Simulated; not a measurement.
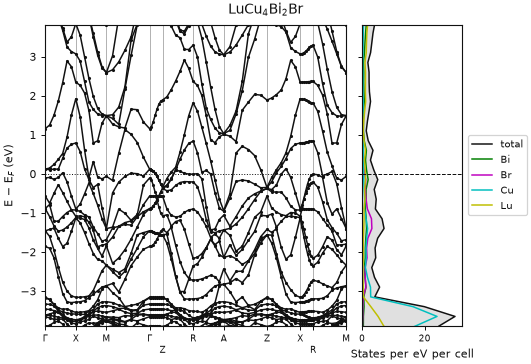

Band structure and density of states. Energies are counted from the Fermi level. The path runs straight from each named point to the next. The partial curves are projected on Löwdin-orthogonalised atomic shells.

The material is LuCu₄Bi₂Br, space group P4/mmm, 8 atoms in the cell, a structure borrowed from another compound, cell charge +1 e; a = 3.98 Å, b = 3.98 Å, c = 9.44 Å, α = 90.00°, β = 90.00°, γ = 90.00°.

Method: DFT with r2SCAN, PAW plane waves, no spin polarisation, 9×9×4 k mesh, 500 eV cutoff, Fermi-Dirac smearing of 0.1 eV.

### Is there a gap at the Fermi level?

A metal: 3 bands cross the Fermi level along this path.

### Which states dominate at the Fermi level?

By projected weight, the states within 0.3 eV of the Fermi level are Bi (40 %), Lu (25 %) and Br (20 %).

The structure was built from a prototype or by substitution, so it need not be a known phase. The atoms aren't at rest in this cell (largest force 7.0 eV/Å), so the relaxed material can differ. The cell carries a charge of +1 e on a uniform background. Spin-orbit coupling is left out, which matters for Bi and Lu.

Timing: a run of the calculation behind this (8 atoms in its input) took 3.4 min of wall time on one thread of Arm Neoverse V2, with a peak memory of 1.2 GiB. The command was `dft run input.yaml --threads 1 --pin off --max-ram 2560MiB --backend cpu --events-out ev --progress --plain --runs-dir out`. The host was shared, and the program was a development build.
